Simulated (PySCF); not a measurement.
# C2H9BGeS: core binding energies at several levels of theory

Aim: compute the core binding energies of C2H9BGeS (`CS[BH][GeH2][CH3]`) at several levels, and see how far they spread and what each costs.

The runs use PySCF 2.14.0, with density-fitted response routines of our own; the level of theory stands in each step. All values are computed, except where a source is named. Atoms are numbered from 0 throughout.

**1. The molecule as given**

14 atoms, charge 0, multiplicity 1; geometry from: GFN2-xTB. The atoms were then displaced at random by about 0.01 Å, so the start is not that level's minimum.

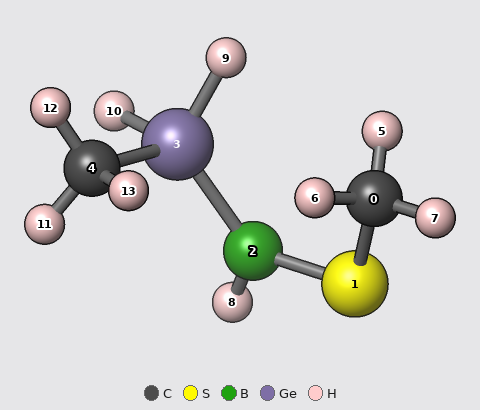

The starting geometry (carbon dark grey, sulfur yellow, boron green, germanium purple, hydrogen pink), atoms numbered; sticks join atoms by distance.

**2. Geometry optimisation at PBE0-D3(BJ)/def2-SVP**

What the job is given:

```
{"job": {"xc": "PBE0", "basis": "def2-SVP", "d3": "d3bj", "grid": 1, "shake": 0.01, "kind": "geom"}, "charge": 0, "multiplicity": 1}
C      2.010420     0.775790    -0.863070
S      2.273270    -0.142230     0.674590
B      0.795730    -1.048790     0.931550
Ge    -0.792950    -0.970040    -0.231930
C     -1.997300     0.574480     0.139890
H      1.842540     0.111550    -1.691690
H      1.127060     1.433640    -0.747420
H      2.885760     1.415860    -1.047790
H      0.840360    -1.699320     1.926370
H     -0.570930    -0.934650    -1.708540
H     -1.710760    -2.193270    -0.087330
H     -2.356860     0.532280     1.178560
H     -2.878010     0.606290    -0.527560
H     -1.475460     1.523330     0.041630
```

The run is started by

```
$ OMP_NUM_THREADS=1 python probes_run.py task.json out
```

One launch serves the whole session: the jobs run in the order shown.

Output:

```text
step   0  E = -2580.69100355  max force = 0.039685
step   1  E = -2580.69681827  max force = 0.007336
step   2  E = -2580.69735789  max force = 0.002341
step   3  E = -2580.69745368  max force = 0.001032
step   4  E = -2580.69748797  max force = 0.001410
step   5  E = -2580.69750981  max force = 0.000487
step   6  E = -2580.69752180  max force = 0.000311
optimisation converged
```

Run time: 66 s. Hardware: 1 thread of Arm Neoverse V1, shared host; peak memory 0.57 GiB.

The steps of the relaxation:

```
step  energy from step 0 (eV)  largest force component (eV/Å)
   0                   0.0000                          2.0407
   1                  -0.1582                          0.3772
   2                  -0.1729                          0.1204
   3                  -0.1755                          0.0531
   4                  -0.1765                          0.0725
   5                  -0.1770                          0.0250
   6                  -0.1774                          0.0160
```

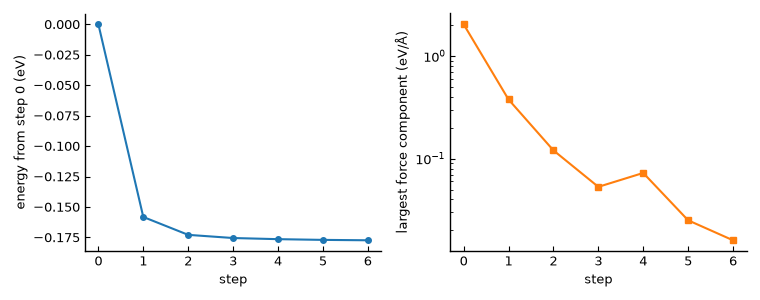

Energy and largest force along the relaxation.

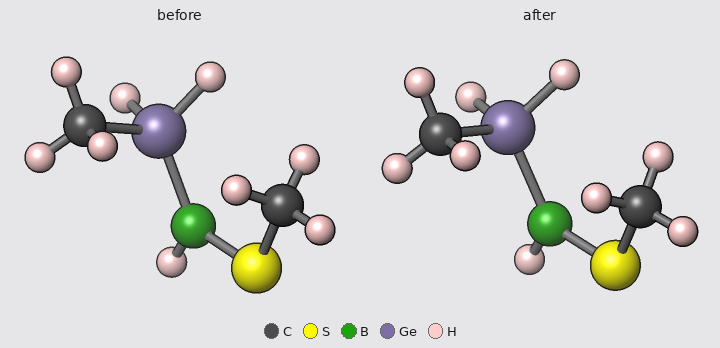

Before and after, at one scale.

Close pairs (by a distance rule), those that changed most:

```
   bond  before (Å)  after (Å)  change (Å)
 B2–Ge3       1.971      2.064      +0.093
 Ge3–H9       1.494      1.549      +0.055
 Ge3–C4       1.994      1.966      -0.028
  C0–H5       1.075      1.098      +0.023
  B2–H8       1.189      1.208      +0.019
 C4–H13       1.087      1.100      +0.012
  C0–H6       1.107      1.098      -0.009
Ge3–H10       1.536      1.544      +0.008
```

The end geometry stands in the next job.

```csv
at the end point,value
point group (found at 0.08 Å tolerance),C1
"rotational constants (GHz, main isotopes)","4.464, 1.219, 1.119"
dipole moment (D),1.77
```

**3. Core holes by ΔSCF: SCAN, X2C**

What the job is given:

```
{"job": {"kind": "xps"}, "charge": 0, "multiplicity": 1}
C      2.023984     0.739532    -0.890062
S      2.257932    -0.281983     0.594204
B      0.750512    -1.139865     0.876801
Ge    -0.968893    -0.961616    -0.251391
C     -1.932574     0.685715     0.220406
H      1.748617     0.116895    -1.751368
H      1.249201     1.498933    -0.720507
H      2.978144     1.242339    -1.095431
H      0.808021    -1.843031     1.857581
H     -0.654629    -0.905525    -1.767246
H     -1.911556    -2.165054    -0.032289
H     -2.242377     0.656232     1.274786
H     -2.828051     0.796316    -0.407434
H     -1.289746     1.565705     0.073569
```

Level: delta-SCF UKS SCAN, pcX-2 on the ionised atom, pcseg-1 elsewhere, spin-free X2C.

Output:

```text
ground state, core basis on atom 0 (C), 163 functions
  cycle   1  E = -2599.53692431  |g| = 4.38e-01
  cycle   2  E = -2599.49583762  |g| = 5.69e-01
  cycle   3  E = -2599.58872775  |g| = 6.63e-02
  cycle   4  E = -2599.59017882  |g| = 2.43e-02
  cycle   5  E = -2599.59036352  |g| = 7.17e-03
  cycle   6  E = -2599.59038412  |g| = 2.66e-03
  cycle   7  E = -2599.59037863  |g| = 1.24e-03
  cycle   8  E = -2599.59037829  |g| = 3.40e-04
  E(ground) = -2599.74110079 Eh
hole in C 1s of atom 0
  cycle   1  E = -2588.30432064  |g| = 1.50e+00
  cycle   2  E = -2587.02296944  |g| = 2.08e+00
  cycle   3  E = -2588.68532932  |g| = 5.52e-01
  cycle   4  E = -2588.76928778  |g| = 3.92e-01
  cycle   5  E = -2588.87873276  |g| = 7.57e-02
  cycle   6  E = -2588.88137495  |g| = 2.52e-02
  cycle   7  E = -2588.88171022  |g| = 1.13e-02
  cycle   8  E = -2588.88178729  |g| = 3.69e-03
  cycle   9  E = -2588.88180077  |g| = 1.59e-03
  cycle  10  E = -2588.88180545  |g| = 6.91e-04
  cycle  11  E = -2588.88180546  |g| = 2.71e-04
  E(ion) = -2589.03359397 Eh   <S^2> = 0.7753   hole on atom = 1.000   binding energy = 291.366 eV
ground state, core basis on atom 1 (S), 174 functions
  cycle   1  E = -2599.73881087  |g| = 4.05e-01
  cycle   2  E = -2599.73829562  |g| = 5.68e-02
  cycle   3  E = -2599.73617213  |g| = 9.98e-02
  cycle   4  E = -2599.73924905  |g| = 1.09e-02
  cycle   5  E = -2599.73926333  |g| = 6.43e-03
  cycle   6  E = -2599.73927677  |g| = 4.43e-04
  E(ground) = -2599.87622578 Eh
hole in S 1s of atom 1
  cycle   1  E = -2507.48698174  |g| = 5.08e+00
  cycle   2  E = -2505.59849044  |g| = 2.70e+00
  cycle   3  E = -2494.70897897  |g| = 3.21e+00
  cycle   4  E = -2508.68857148  |g| = 2.20e-01
  cycle   5  E = -2508.68876079  |g| = 2.06e-01
  cycle   6  E = -2508.71212720  |g| = 5.17e-02
  cycle   7  E = -2508.71349523  |g| = 2.04e-02
  cycle   8  E = -2508.71372906  |g| = 4.85e-03
  cycle   9  E = -2508.71374180  |g| = 1.63e-03
  cycle  10  E = -2508.71374224  |g| = 4.33e-04
  E(ion) = -2508.84234321 Eh   <S^2> = 0.7516   hole on atom = 1.000   binding energy = 2477.158 eV
hole in S 2p of atom 1
  cycle   1  E = -2593.04060960  |g| = 1.53e+00
  cycle   2  E = -2591.46722327  |g| = 1.89e+00
  cycle   3  E = -2593.12905749  |g| = 7.10e-01
  cycle   4  E = -2593.47777279  |g| = 1.67e-01
  cycle   5  E = -2593.47954033  |g| = 1.42e-01
  cycle   6  E = -2593.49253828  |g| = 2.99e-02
  cycle   7  E = -2593.49292566  |g| = 1.71e-02
  cycle   8  E = -2593.49310501  |g| = 4.33e-03
  cycle   9  E = -2593.49312015  |g| = 1.59e-03
  cycle  10  E = -2593.49312132  |g| = 6.99e-04
  cycle  11  E = -2593.49312144  |g| = 2.83e-04
  E(ion) = -2593.63621927 Eh   <S^2> = 0.7551   hole on atom = 1.001   binding energy = 169.799 eV
  2p3/2 = 169.260 eV   2p1/2 = 170.495 eV
ground state, core basis on atom 2 (B), 163 functions
  cycle   1  E = -2599.58267729  |g| = 5.08e-02
  cycle   2  E = -2599.58239602  |g| = 4.02e-02
  cycle   3  E = -2599.58278883  |g| = 2.05e-02
  cycle   4  E = -2599.58291412  |g| = 5.99e-03
  cycle   5  E = -2599.58292620  |g| = 1.23e-03
  cycle   6  E = -2599.58292385  |g| = 2.91e-04
  E(ground) = -2599.73535764 Eh
hole in B 1s of atom 2
  cycle   1  E = -2591.95433660  |g| = 1.17e+00
  cycle   2  E = -2589.99983953  |g| = 2.08e+00
  cycle   3  E = -2592.27510071  |g| = 4.26e-01
  cycle   4  E = -2592.34197367  |g| = 2.94e-01
  cycle   5  E = -2592.39404975  |g| = 9.98e-02
  cycle   6  E = -2592.39883062  |g| = 5.09e-02
  cycle   7  E = -2592.40067630  |g| = 2.14e-02
  cycle   8  E = -2592.40110699  |g| = 9.78e-03
  cycle   9  E = -2592.40128123  |g| = 7.27e-03
  cycle  10  E = -2592.40137048  |g| = 3.95e-03
  cycle  11  E = -2592.40139298  |g| = 1.50e-03
  cycle  12  E = -2592.40139872  |g| = 6.99e-04
  cycle  13  E = -2592.40139744  |g| = 2.80e-04
  E(ion) = -2592.55496498 Eh   <S^2> = 0.9030   hole on atom = 1.000   binding energy = 195.388 eV
ground state, core basis on atom 4 (C), 163 functions
  cycle   1  E = -2599.59021803  |g| = 5.98e-02
  cycle   2  E = -2599.58983874  |g| = 4.05e-02
  cycle   3  E = -2599.58996083  |g| = 3.56e-02
  cycle   4  E = -2599.59039927  |g| = 6.73e-03
  cycle   5  E = -2599.59041598  |g| = 7.45e-04
  cycle   6  E = -2599.59041631  |g| = 2.12e-04
  E(ground) = -2599.74156696 Eh
hole in C 1s of atom 4
  cycle   1  E = -2588.34867289  |g| = 1.51e+00
  cycle   2  E = -2587.66938922  |g| = 1.80e+00
  cycle   3  E = -2588.87807046  |g| = 3.29e-01
  cycle   4  E = -2588.90320635  |g| = 1.92e-01
  cycle   5  E = -2588.92389349  |g| = 8.40e-02
  cycle   6  E = -2588.92845090  |g| = 2.10e-02
  cycle   7  E = -2588.92872495  |g| = 7.75e-03
  cycle   8  E = -2588.92876054  |g| = 3.45e-03
  cycle   9  E = -2588.92876709  |g| = 9.73e-04
  cycle  10  E = -2588.92876765  |g| = 4.31e-04
  E(ion) = -2589.07878659 Eh   <S^2> = 0.7683   hole on atom = 1.000   binding energy = 290.149 eV
```

Run time: 42 s. Hardware: 1 thread of Arm Neoverse V1, shared host; peak memory 0.59 GiB.

Binding energies by hole, beside the orbital energy of the ground state; the difference holds orbital relaxation and, for a density functional, its self-interaction error:

| hole | stands for | environment | ΔSCF (eV; 2p as the shell's mean) | −ε (eV) | ⟨S²⟩ |
| --- | --- | --- | --- | --- | --- |
| C1s on C0 | C0 | methyl carbon bonded to S | 291.37 | 274.8 | 0.775 |
| S1s on S1 | S1 | sulfur bonded to C, B | 2477.16 | 2415.3 | 0.752 |
| S2p on S1 | S1 | sulfur bonded to C, B | 169.67 | 158.4 | 0.755 |
| B1s on B2 | B2 | boron bonded to Ge, S, H | 195.39 (doubtful) | 180.6 | 0.903 |
| C1s on C4 | C4 | methyl carbon bonded to Ge | 290.15 | 273.5 | 0.768 |

Doubtful: the ion did not converge, its hole moved, or its ⟨S²⟩ is well above 0.75.

With the spin-orbit splitting: S1 2p3/2 169.26, 2p1/2 170.49 eV. The table gives each 2p level as the mean over the whole 2p shell (two parts 2p3/2, one part 2p1/2), which differs a little from the single hole in the log.

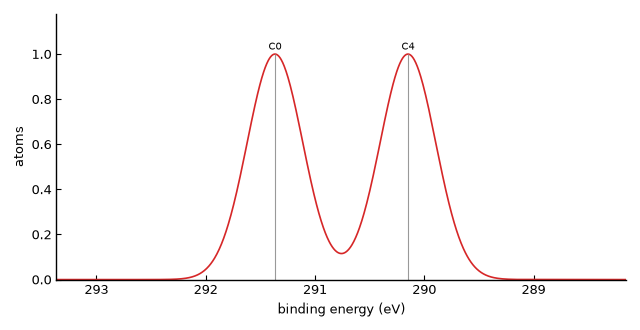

The C1s photoelectron lines, weighted by the number of atoms. Lines are broadened to a width of 0.60 eV (Gaussian).

**4. X-ray photoelectron lines: B3LYP, X2C**

Same as in step 3 but for these lines:

```diff
@@ -1,2 +1,2 @@
-{"job": {"kind": "xps"}, "charge": 0, "multiplicity": 1}
+{"job": {"kind": "xps", "xc": "B3LYP"}, "charge": 0, "multiplicity": 1}
 C      2.023984     0.739532    -0.890062
```

Method: delta-SCF UKS B3LYP, pcX-2 on the ionised atom, pcseg-1 elsewhere, spin-free X2C.

Output:

```text
ground state, core basis on atom 0 (C), 163 functions
  cycle   1  E = -2599.71027351  |g| = 3.51e-01
  cycle   2  E = -2599.69768807  |g| = 4.13e-01
  cycle   3  E = -2599.74431185  |g| = 4.75e-02
  cycle   4  E = -2599.74496885  |g| = 1.61e-02
  cycle   5  E = -2599.74505359  |g| = 4.87e-03
  cycle   6  E = -2599.74506094  |g| = 1.61e-03
  cycle   7  E = -2599.74506047  |g| = 4.05e-04
  E(ground) = -2599.74883561 Eh
hole in C 1s of atom 0
  cycle   1  E = -2588.46630468  |g| = 1.51e+00
  cycle   2  E = -2587.61720737  |g| = 1.92e+00
  cycle   3  E = -2588.96561852  |g| = 3.55e-01
  cycle   4  E = -2589.00850992  |g| = 1.94e-01
  cycle   5  E = -2589.03401696  |g| = 4.27e-02
  cycle   6  E = -2589.03508375  |g| = 8.06e-03
  cycle   7  E = -2589.03512333  |g| = 3.40e-03
  cycle   8  E = -2589.03513082  |g| = 1.47e-03
  cycle   9  E = -2589.03513199  |g| = 4.53e-04
  E(ion) = -2589.03884504 Eh   <S^2> = 0.7623   hole on atom = 1.000   binding energy = 291.434 eV
ground state, core basis on atom 1 (S), 174 functions
  cycle   1  E = -2599.88144283  |g| = 2.24e-01
  cycle   2  E = -2599.88155879  |g| = 3.89e-02
  cycle   3  E = -2599.88158396  |g| = 2.41e-02
  cycle   4  E = -2599.88168605  |g| = 5.40e-03
  cycle   5  E = -2599.88169709  |g| = 1.09e-03
  cycle   6  E = -2599.88169712  |g| = 7.92e-05
  E(ground) = -2599.88561282 Eh
hole in S 1s of atom 1
  cycle   1  E = -2507.71168912  |g| = 5.14e+00
  cycle   2  E = -2507.82511302  |g| = 2.28e+00
  cycle   3  E = -2508.23446551  |g| = 1.10e+00
  cycle   4  E = -2508.86618331  |g| = 3.17e-01
  cycle   5  E = -2508.91655800  |g| = 1.15e-01
  cycle   6  E = -2508.92480050  |g| = 3.14e-02
  cycle   7  E = -2508.92532698  |g| = 1.29e-02
  cycle   8  E = -2508.92541553  |g| = 1.69e-03
  cycle   9  E = -2508.92541975  |g| = 5.84e-04
  cycle  10  E = -2508.92542098  |g| = 1.90e-04
  E(ion) = -2508.92935802 Eh   <S^2> = 0.7516   hole on atom = 1.000   binding energy = 2475.046 eV
hole in S 2p of atom 1
  cycle   1  E = -2593.21223281  |g| = 1.52e+00
  cycle   2  E = -2593.01550282  |g| = 1.34e+00
  cycle   3  E = -2593.60497140  |g| = 2.66e-01
  cycle   4  E = -2593.64513921  |g| = 1.02e-01
  cycle   5  E = -2593.65003762  |g| = 4.03e-02
  cycle   6  E = -2593.65094421  |g| = 5.90e-03
  cycle   7  E = -2593.65096457  |g| = 2.14e-03
  cycle   8  E = -2593.65096813  |g| = 7.00e-04
  cycle   9  E = -2593.65096838  |g| = 2.12e-04
  E(ion) = -2593.65490028 Eh   <S^2> = 0.7528   hole on atom = 1.001   binding energy = 169.546 eV
  2p3/2 = 169.052 eV   2p1/2 = 170.275 eV
ground state, core basis on atom 2 (B), 163 functions
  cycle   1  E = -2599.73886443  |g| = 3.17e-02
  cycle   2  E = -2599.73885356  |g| = 1.08e-02
  cycle   3  E = -2599.73884264  |g| = 1.24e-02
  cycle   4  E = -2599.73888946  |g| = 1.08e-03
  cycle   5  E = -2599.73889141  |g| = 3.05e-04
  E(ground) = -2599.74255432 Eh
hole in B 1s of atom 2
  cycle   1  E = -2592.09608267  |g| = 1.17e+00
  cycle   2  E = -2590.62280345  |g| = 1.93e+00
  cycle   3  E = -2592.43866089  |g| = 4.07e-01
  cycle   4  E = -2592.50512978  |g| = 2.60e-01
  cycle   5  E = -2592.54535238  |g| = 5.17e-02
  cycle   6  E = -2592.54720243  |g| = 2.39e-02
  cycle   7  E = -2592.54759818  |g| = 6.86e-03
  cycle   8  E = -2592.54772601  |g| = 4.49e-03
  cycle   9  E = -2592.54783836  |g| = 2.61e-03
  cycle  10  E = -2592.54790202  |g| = 1.43e-03
  cycle  11  E = -2592.54790581  |g| = 4.64e-04
  E(ion) = -2592.55157711 Eh   <S^2> = 0.8194   hole on atom = 1.000   binding energy = 195.676 eV
ground state, core basis on atom 4 (C), 163 functions
  cycle   1  E = -2599.74517409  |g| = 4.18e-02
  cycle   2  E = -2599.74514648  |g| = 1.65e-02
  cycle   3  E = -2599.74515282  |g| = 1.60e-02
  cycle   4  E = -2599.74522011  |g| = 9.40e-04
  cycle   5  E = -2599.74521823  |g| = 3.22e-04
  E(ground) = -2599.74932427 Eh
hole in C 1s of atom 4
  cycle   1  E = -2588.50809773  |g| = 1.51e+00
  cycle   2  E = -2587.98350164  |g| = 1.73e+00
  cycle   3  E = -2589.05275542  |g| = 2.52e-01
  cycle   4  E = -2589.07849139  |g| = 5.54e-02
  cycle   5  E = -2589.07984206  |g| = 2.81e-02
  cycle   6  E = -2589.08035899  |g| = 7.18e-03
  cycle   7  E = -2589.08039551  |g| = 2.30e-03
  cycle   8  E = -2589.08039882  |g| = 9.89e-04
  cycle   9  E = -2589.08040095  |g| = 5.30e-04
  cycle  10  E = -2589.08040051  |g| = 1.13e-04
  E(ion) = -2589.08453503 Eh   <S^2> = 0.7606   hole on atom = 1.000   binding energy = 290.204 eV
```

It took 60 s on 1 thread of Arm Neoverse V1, shared host; peak memory 0.75 GiB.

Binding energies by hole, beside the orbital energy of the ground state; the difference holds orbital relaxation and, for a density functional, its self-interaction error:

```csv
hole,stands for,environment,ΔSCF (eV; 2p as the shell's mean),−ε (eV),⟨S²⟩
C1s on C0,C0,methyl carbon bonded to S,291.43,278.0,0.762
S1s on S1,S1,"sulfur bonded to C, B",2475.05,2425.5,0.752
S2p on S1,S1,"sulfur bonded to C, B",169.46,160.7,0.753
B1s on B2,B2,"boron bonded to Ge, S, H",195.68,184.3,0.819
C1s on C4,C4,methyl carbon bonded to Ge,290.20,276.9,0.761
```

With the spin-orbit splitting: S1 2p3/2 169.05, 2p1/2 170.27 eV. The table gives each 2p level as the mean over the whole 2p shell (two parts 2p3/2, one part 2p1/2), which differs a little from the single hole in the log.

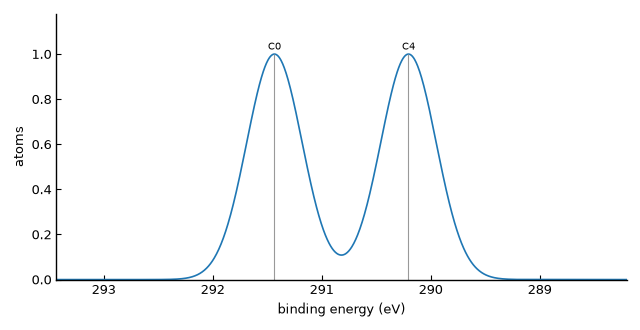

The C1s photoelectron lines, weighted by the number of atoms. Lines are broadened to a width of 0.60 eV (Gaussian).

**5. Core holes by ΔSCF: PBE0, X2C**

Same as in step 4 but for these lines:

```diff
@@ -1,2 +1,2 @@
-{"job": {"kind": "xps", "xc": "B3LYP"}, "charge": 0, "multiplicity": 1}
+{"job": {"kind": "xps", "xc": "PBE0"}, "charge": 0, "multiplicity": 1}
 C      2.023984     0.739532    -0.890062
```

Level: delta-SCF UKS PBE0, pcX-2 on the ionised atom, pcseg-1 elsewhere, spin-free X2C.

Output:

```text
ground state, core basis on atom 0 (C), 163 functions
  cycle   1  E = -2599.09663840  |g| = 2.98e-01
  cycle   2  E = -2599.09451221  |g| = 3.15e-01
  cycle   3  E = -2599.12155443  |g| = 3.79e-02
  cycle   4  E = -2599.12195160  |g| = 1.35e-02
  cycle   5  E = -2599.12200930  |g| = 3.69e-03
  cycle   6  E = -2599.12201393  |g| = 1.22e-03
  cycle   7  E = -2599.12201473  |g| = 3.14e-04
  E(ground) = -2599.12500918 Eh
hole in C 1s of atom 0
  cycle   1  E = -2587.86327445  |g| = 1.51e+00
  cycle   2  E = -2587.21608624  |g| = 1.77e+00
  cycle   3  E = -2588.37277233  |g| = 3.30e-01
  cycle   4  E = -2588.41467838  |g| = 1.54e-01
  cycle   5  E = -2588.43047054  |g| = 3.65e-02
  cycle   6  E = -2588.43127877  |g| = 6.78e-03
  cycle   7  E = -2588.43131216  |g| = 2.79e-03
  cycle   8  E = -2588.43131868  |g| = 1.49e-03
  cycle   9  E = -2588.43132197  |g| = 5.00e-04
  cycle  10  E = -2588.43132230  |g| = 1.72e-04
  E(ion) = -2588.43425075 Eh   <S^2> = 0.7666   hole on atom = 1.000   binding energy = 290.910 eV
ground state, core basis on atom 1 (S), 174 functions
  cycle   1  E = -2599.25905803  |g| = 2.77e-01
  cycle   2  E = -2599.25913904  |g| = 3.15e-02
  cycle   3  E = -2599.25912841  |g| = 2.37e-02
  cycle   4  E = -2599.25924502  |g| = 5.54e-03
  cycle   5  E = -2599.25925267  |g| = 1.06e-03
  cycle   6  E = -2599.25925263  |g| = 1.58e-04
  E(ground) = -2599.26249553 Eh
hole in S 1s of atom 1
  cycle   1  E = -2507.11171495  |g| = 5.13e+00
  cycle   2  E = -2507.44160069  |g| = 2.11e+00
  cycle   3  E = -2507.91734560  |g| = 8.69e-01
  cycle   4  E = -2508.28903078  |g| = 2.53e-01
  cycle   5  E = -2508.32224783  |g| = 6.89e-02
  cycle   6  E = -2508.32512506  |g| = 1.84e-02
  cycle   7  E = -2508.32531692  |g| = 5.60e-03
  cycle   8  E = -2508.32533410  |g| = 1.25e-03
  cycle   9  E = -2508.32533520  |g| = 3.35e-04
  E(ion) = -2508.32859494 Eh   <S^2> = 0.7516   hole on atom = 1.000   binding energy = 2474.437 eV
hole in S 2p of atom 1
  cycle   1  E = -2592.59645760  |g| = 1.52e+00
  cycle   2  E = -2592.52092895  |g| = 1.22e+00
  cycle   3  E = -2593.00238817  |g| = 2.24e-01
  cycle   4  E = -2593.03113621  |g| = 8.04e-02
  cycle   5  E = -2593.03431549  |g| = 2.76e-02
  cycle   6  E = -2593.03474805  |g| = 3.95e-03
  cycle   7  E = -2593.03475906  |g| = 1.66e-03
  cycle   8  E = -2593.03476040  |g| = 6.04e-04
  cycle   9  E = -2593.03476062  |g| = 2.00e-04
  E(ion) = -2593.03801105 Eh   <S^2> = 0.7534   hole on atom = 1.001   binding energy = 169.377 eV
  2p3/2 = 168.887 eV   2p1/2 = 170.106 eV
ground state, core basis on atom 2 (B), 163 functions
  cycle   1  E = -2599.11616530  |g| = 4.48e-02
  cycle   2  E = -2599.11613643  |g| = 1.48e-02
  cycle   3  E = -2599.11611084  |g| = 1.72e-02
  cycle   4  E = -2599.11620927  |g| = 7.76e-04
  cycle   5  E = -2599.11620949  |g| = 1.27e-04
  E(ground) = -2599.11910983 Eh
hole in B 1s of atom 2
  cycle   1  E = -2591.49554699  |g| = 1.17e+00
  cycle   2  E = -2590.26384878  |g| = 1.79e+00
  cycle   3  E = -2591.83358955  |g| = 4.10e-01
  cycle   4  E = -2591.91114540  |g| = 2.31e-01
  cycle   5  E = -2591.94392719  |g| = 4.50e-02
  cycle   6  E = -2591.94548173  |g| = 2.03e-02
  cycle   7  E = -2591.94587341  |g| = 8.54e-03
  cycle   8  E = -2591.94614801  |g| = 6.51e-03
  cycle   9  E = -2591.94651248  |g| = 3.66e-03
  cycle  10  E = -2591.94661988  |g| = 2.03e-03
  cycle  11  E = -2591.94662121  |g| = 9.16e-04
  cycle  12  E = -2591.94662056  |g| = 1.65e-04
  E(ion) = -2591.94953248 Eh   <S^2> = 0.8870   hole on atom = 1.000   binding energy = 195.094 eV
ground state, core basis on atom 4 (C), 163 functions
  cycle   1  E = -2599.12195227  |g| = 5.78e-02
  cycle   2  E = -2599.12192982  |g| = 1.62e-02
  cycle   3  E = -2599.12190887  |g| = 1.79e-02
  cycle   4  E = -2599.12200508  |g| = 1.43e-03
  cycle   5  E = -2599.12200842  |g| = 2.60e-04
  E(ground) = -2599.12533777 Eh
hole in C 1s of atom 4
  cycle   1  E = -2587.90465667  |g| = 1.51e+00
  cycle   2  E = -2587.52502559  |g| = 1.61e+00
  cycle   3  E = -2588.45166266  |g| = 2.39e-01
  cycle   4  E = -2588.47552059  |g| = 4.30e-02
  cycle   5  E = -2588.47638894  |g| = 1.84e-02
  cycle   6  E = -2588.47660072  |g| = 5.86e-03
  cycle   7  E = -2588.47662481  |g| = 2.28e-03
  cycle   8  E = -2588.47662980  |g| = 9.47e-04
  cycle   9  E = -2588.47663154  |g| = 4.97e-04
  E(ion) = -2588.47996253 Eh   <S^2> = 0.7639   hole on atom = 1.000   binding energy = 289.675 eV
```

It took 57 s on 1 thread of Arm Neoverse V1, shared host; peak memory 0.75 GiB.

The holes in one table. −ε is the ground-state orbital energy:

```csv
hole,stands for,environment,ΔSCF (eV; 2p as the shell's mean),−ε (eV),⟨S²⟩
C1s on C0,C0,methyl carbon bonded to S,290.91,279.4,0.767
S1s on S1,S1,"sulfur bonded to C, B",2474.44,2430.1,0.752
S2p on S1,S1,"sulfur bonded to C, B",169.29,161.8,0.753
B1s on B2,B2,"boron bonded to Ge, S, H",195.09 (doubtful),185.3,0.887
C1s on C4,C4,methyl carbon bonded to Ge,289.68,278.3,0.764
```

Doubtful: the ion did not converge, its hole moved, or its ⟨S²⟩ is well above 0.75.

With the spin-orbit splitting: S1 2p3/2 168.89, 2p1/2 170.11 eV. The table gives each 2p level as the mean over the whole 2p shell (two parts 2p3/2, one part 2p1/2), which differs a little from the single hole in the log.

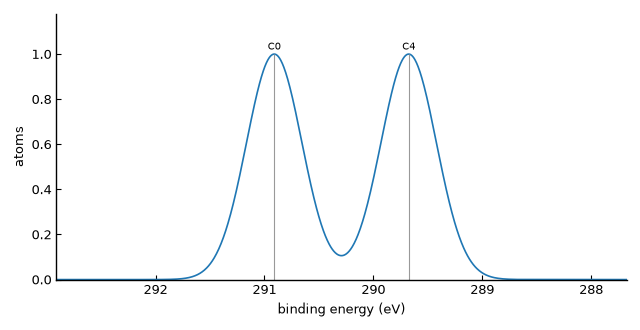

The C1s photoelectron lines, weighted by the number of atoms. Lines are broadened to a width of 0.60 eV (Gaussian).

(Part 1 of 3 ends here.)
